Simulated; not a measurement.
**Single-point calculation of PbI₂**

- system: PbI₂ (P-3m1, 3 atoms in the cell)
- method: DFT, PBE, plane waves, PAW, no spin polarisation

The structure was built on a prototype by a generator; it need not be a known phase. Figures and captions count atoms from 1; the log counts them from 0 in places.

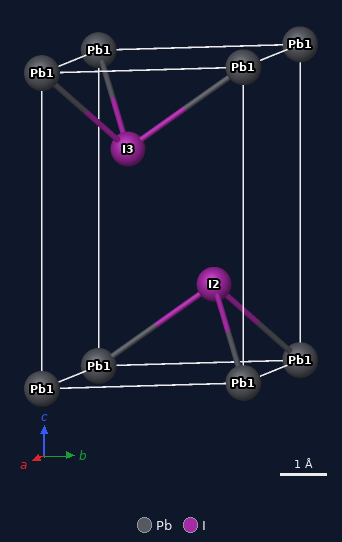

The input geometry (ball-and-stick view of the cell of the calculation, seen slightly off an axis; atoms are numbered from 1 in the order of the input). An atom can appear more than once, as a periodic image.

## Summary

- outcome: converged
- space group (tolerance 0.01 Å): P-3m1 (164)
- electrons treated: 48
- free energy: −26934.1888 eV
- Fermi energy: 6.308 eV
- gap on the k-point mesh: 2.18 eV
- pressure: 1.34 GPa
- largest force (length of the vector): 0.007 eV/Å
- hardware: 4 threads of Arm Neoverse V1, 24 GiB of memory available, shared host
- wall time: 12 s (CPU time 49 s)
- peak memory: 0.77 GiB

Settings chosen away from the usual ones: scf.n_extra_bands = 1, scf.algorithm = "direct_min". Spin–orbit coupling is left out, which matters for Pb.

## Input
```yaml
crystal:
  lattice:
    - [4.55692777979, 0.0, 0.0]
    - [-2.278463889895, 3.946415220509, 0.0]
    - [0.0, 0.0, 6.9710955488]
  atoms:
    - { symbol: Pb, position: [0.0, 0.0, 0.0] }
    - { symbol: I, position: [0.3333333333333, 0.6666666666667, 0.2706247439] }
    - { symbol: I, position: [0.6666666666667, 0.3333333333333, 0.7293752561] }
basis:
  ecutwfc: 420
  ecutrho_ratio: 4
kpoints:
  mp_grid: { grid: [10, 10, 6] }
hamiltonian:
  xc: pbe
scf:
  occupations: { method: gaussian, width: 0.05 }
  n_extra_bands: 1
  algorithm: direct_min
output:
  forces: true
  stress: true
```

Run as:
```bash
dft run input.yaml --threads 4 --pin off --max-ram 9216MiB --backend cpu --events-out ev --progress --plain --runs-dir out
```

## The program's output
```
scf.n_extra_bands = 1 over 24 filled bands (N_el = 48.0): the run solves 25 bands
Engine: dft, aarch64-unknown-linux-gnu
Pseudopotentials: kind: paw
Pseudopotential: Pb, paw, valence charge 14, recommended cutoff 420 eV (normal), Pb.paw
Pseudopotential: I, paw, valence charge 17, recommended cutoff 420 eV (normal), I.paw
Functional definition: PBE
  parameter kappa = 0.804
  parameter beta = 0.06672455060314922
  exchange = pbe_x(kappa = kappa, mu = beta*pi^2/3)
  correlation = pbe_c(beta = beta)
Crystal: 3 atoms, lattice volume = 125.365 Å³
Basis set: ecut = 420 eV, 2453 PW (Γ), exchange–correlation on 64×64×96 points (8 copies of the dense FFT grid, shifted against one another)
Bands: 25, of which v1, the nominal top of the filled ones, is band 24 counted from 1 (23 counted from 0)
Symmetry: 12 space group operations
Space group: P-3m1 (ITA 164), of the structure as read, at distance tolerance 5.0e-5 Å
k-points: 72 of 600
Non-local potential: Pb, projectors of the file, l = 0: 2, l = 1: 2, l = 2: 2, l = 3: 2
Non-local potential: I, projectors of the file, l = 0: 2, l = 1: 2, l = 2: 2, l = 3: 2
PAW form: soft (Blöchl's): semilocal exchange-correlation on the pseudo side does not see the compensation charge
PAW one-centre angular grid: Pb, 590 points (default); XC on 64 Gauss nodes
PAW one-centre angular grid: I, 590 points (default); XC on 64 Gauss nodes
Initial density: superposition of atomic densities (neutral atoms: chi_scale 0, normalization atom), corrected by the library's trained network
Initial wavefunctions: pseudopotential atomic-orbital guess
Functional: x = pbe(κ = 0.804, μ = 0.2195149727645171), c = pbe(β = 0.06672455060314922)
SCF iter   1: F=—  HF=-26934.186953 eV  |F-HF|=—  |Δ(HF+E_count)|=         —  Δρ=4.81e-4  dr2=2.73e-4  ethr=1.77e-3  ⟨swp⟩=5.8  Hψ=6782  notcnv=0
preconditioner: auto → Resta (q_TF=auto, 2.325 Å⁻¹)  ε∞=3.2  [insulator: Δε(μ)=2.186 eV  Ē_g=11.742 eV  σ=0.050 eV  W_gap=1.00  n_scr=22 (ndim 8)  ℏωp=17.5 eV  f_vac=0.111  D(μ)=0.00/eV (n_scr^D=0)  ε∞_Penn≈3.2]
SCF iter   2: F=—  HF=-26934.188851 eV  |F-HF|=—  |Δ(HF+E_count)|=   1.90e-3  Δρ=2.57e-4  dr2=3.73e-4  ethr=5.68e-7  ⟨swp⟩=6.0  Hψ=7850  notcnv=0
SCF iter   3: F=—  HF=-26934.188787 eV  |F-HF|=—  |Δ(HF+E_count)|=   6.34e-5  Δρ=1.85e-4  dr2=1.06e-4  ethr=5.68e-7  ⟨swp⟩=4.3  Hψ=5176  notcnv=0
iter 4 solved again at ethr=2.13e-9 eV; its pass at ethr=2.20e-7 eV (dr2=1.02e-6 eV) is discarded
SCF iter   4: F=—  HF=-26934.188758 eV  |F-HF|=—  |Δ(HF+E_count)|=   2.90e-5  Δρ=3.70e-5  dr2=2.33e-6  ethr=2.13e-9  ⟨swp⟩=5.8  Hψ=9056  notcnv=0
eigensolver tolerance schedule calibrated: the retry pair's looser diagonalisation under-reported the residual by θ = 0.56 (0.28/decade); ethr = c·dr2/N_el runs at the constant in force after the calibration composes with the one it found (an armed cap, an earlier calibration), c = 1.3e-2
SCF iter   5: F=—  HF=-26934.188757 eV  |F-HF|=—  |Δ(HF+E_count)|=   8.53e-7  Δρ=4.06e-6  dr2=7.20e-8  ethr=6.27e-10  ⟨swp⟩=5.1  Hψ=4943  notcnv=0
SCF iter   6: F=-26934.188757 eV  HF=-26934.188757 eV  |F-HF|=7.32e-9  |Δ(HF+E_count)|=   1.48e-8  Δρ=1.59e-6  dr2=7.78e-9  ethr=1.94e-11  ⟨swp⟩=5.3  Hψ=6716  notcnv=0
SCF 1 converged in 6 iterations: F = -26934.188757 eV  dr2 = 7.78e-9
  Residual-converged pass: ⟨swp⟩=2.8  Hψ=2927  notcnv=0  max |occ|·‖R‖ = 6.6e-6 eV (tolerance 6.7e-6 eV)  dr2=7.83e-9  dr2_onsite=6.25e-10  max |Δocc| = 5.5e-213
  greatest PAW one-centre occupation: 0.999 electrons in one spin orbital (limit 2), on the I atom at site 2 (counted from 0), in its partial waves of l = 2
SCF converged after 6 iterations
Stability not checked: this state was not tested for a lower state beside it, because a direct minimisation reached the state, and no test of it is asked (direct_minimisation; see scf.lower_state_search)
Free energy (F): -26934.188757 eV
Harris-Foulkes:  -26934.188757 eV  (|F-HF|=7.32e-9)
Internal energy: -26934.188757 eV  (E = F + TS)
E sigma→0 (E₀):  -26934.188757 eV
Fermi energy:    6.307791 eV
--- Per-component energies (eV) ---
  E_band       = -870.353690
  E_kinetic    = 663.812304
  E_local      = -5444.769327  (includes V_loc(G=0)·N_el)
  E_nonlocal   = 167.949102
  E_hartree    = 2647.121297
  E_xc         = -477.050021
  E_vxc        = -389.473062  (∫ρ·V_xc dr)
  E_paw        = -20034.761023  (= ΣΔE_a)
  E_vpaw       = -1162.116968  (= ΣTr[D̂ρ^β])
  E_aug_tail   = 0.000027  (compensation charges beyond the density's cutoff)
  E_ewald      = -4456.491116
  E_smearing   = -0.000000  (= −TS)
  E_closure    = 0.000000  (closes the sum)
  Σ components = -26934.188757   (vs F -26934.188757, Δ=0.00e0)
--- Forces (eV/Å), atoms counted from 1 ---
  atom   1  Pb    -0.00000000    -0.00000000     0.00000000
  atom   2  I      0.00000000     0.00000000     0.00700729
  atom   3  I      0.00000000    -0.00000000    -0.00700729
  max |Σ_I F_I| component: 8.67e-19 eV/Å
--- Stress (GPa, compression-positive) ---
        1.348327       0.000000       0.000000
        0.000000       1.348327      -0.000000
        0.000000      -0.000000       1.330837
  P = ⅓ Tr σ = 1.3425 GPa (13.425 kbar)
--- Band table (eV; the first three rows and the last of 72) ---
  k-point 0: bands = ["-38.7335", "-38.7334", "-38.7330", "-38.7330", "-38.7326", "-38.7326", "-38.7273", "-38.7273", "-38.7273", "-38.7273", "-10.9913", "-10.9913", "-10.9767", "-10.9706", "-10.9706", "-7.0152", "-6.2780", "-1.7869", "3.9841", "4.1960", "4.1960", "4.2478", "4.2478", "4.4415", "7.6868"]
  k-point 1: bands = ["-38.7335", "-38.7334", "-38.7330", "-38.7330", "-38.7326", "-38.7326", "-38.7273", "-38.7273", "-38.7273", "-38.7273", "-10.9913", "-10.9913", "-10.9767", "-10.9706", "-10.9706", "-6.9807", "-6.3296", "-1.7362", "3.6824", "4.1222", "4.1222", "4.3332", "4.3332", "4.7369", "7.6171"]
  k-point 2: bands = ["-38.7335", "-38.7334", "-38.7330", "-38.7330", "-38.7326", "-38.7326", "-38.7273", "-38.7273", "-38.7273", "-38.7273", "-10.9913", "-10.9913", "-10.9767", "-10.9706", "-10.9706", "-6.8902", "-6.4534", "-1.6328", "3.3344", "4.0589", "4.0589", "4.4201", "4.4201", "5.0778", "7.4744"]
  k-point 71: bands = ["-38.7334", "-38.7334", "-38.7330", "-38.7328", "-38.7327", "-38.7326", "-38.7272", "-38.7272", "-38.7272", "-38.7271", "-11.0130", "-11.0018", "-10.9707", "-10.9674", "-10.9630", "-6.2327", "-6.2043", "-2.2697", "2.1818", "2.2205", "2.6019", "4.3870", "4.4058", "5.0301", "8.3969"]
```
